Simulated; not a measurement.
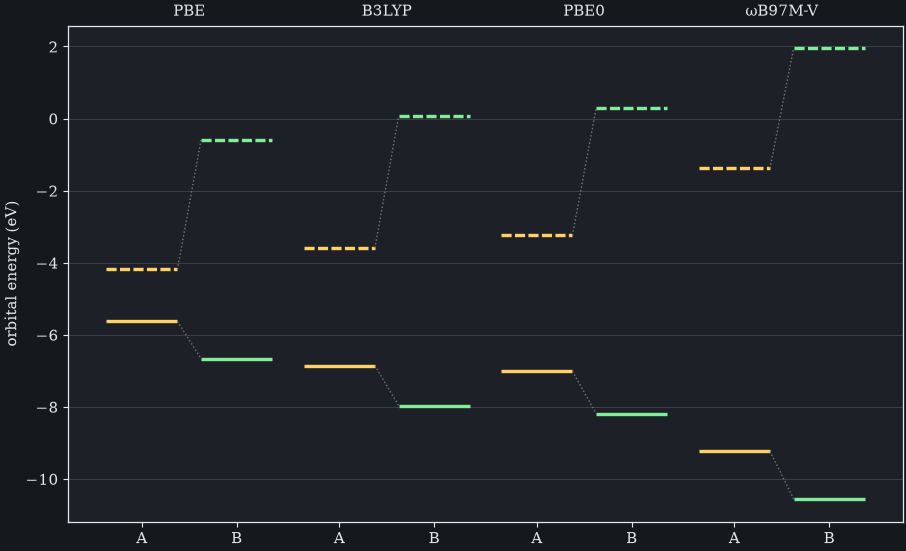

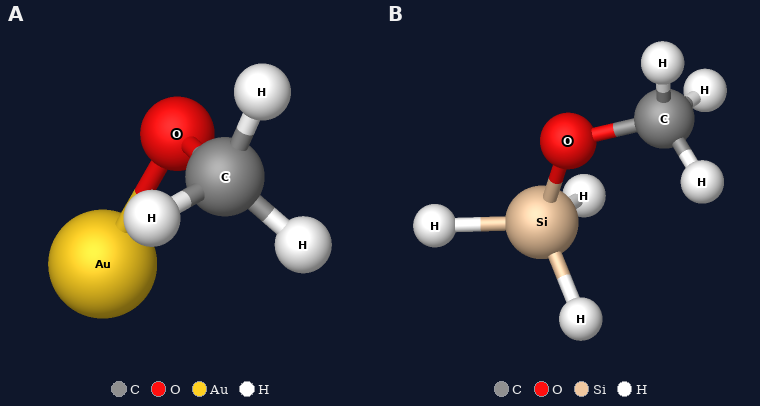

One change: A, CH₃AuO (SMILES C[O][Au]), becomes B, CH₆OSi (SMILES CO[SiH3]). Au on O is replaced by SiH₃. HOMO (solid) and LUMO (dashed) computed in def2-TZVPP at PBE0-D4/def2-TZVP geometries, both minima by their frequencies, gas phase. Empty levels above zero depend strongly on the basis.

What does the change do to HOMO and LUMO?

Answer. PBE: the HOMO falls by 1.04 eV, the LUMO rises by 3.60 eV, and the separation goes from 1.44 to 6.08 eV. B3LYP: the HOMO falls by 1.11 eV, the LUMO rises by 3.66 eV, and the separation goes from 3.26 to 8.03 eV. PBE0: the HOMO falls by 1.17 eV, the LUMO rises by 3.53 eV, and the separation goes from 3.77 to 8.48 eV. ωB97M-V: the HOMO falls by 1.32 eV, the LUMO rises by 3.34 eV, and the separation goes from 7.85 to 12.51 eV.

Do the functionals agree on the effect?

Answer. They agree on the direction for both levels; the HOMO shift lies between −1.32 and −1.04 eV and the LUMO shift between 3.34 and 3.66 eV, while the separations themselves differ by up to 6.4 eV between functionals.

Caveats: core potentials past krypton; spin-orbit coupling is left out, and with Au it can shift these values.
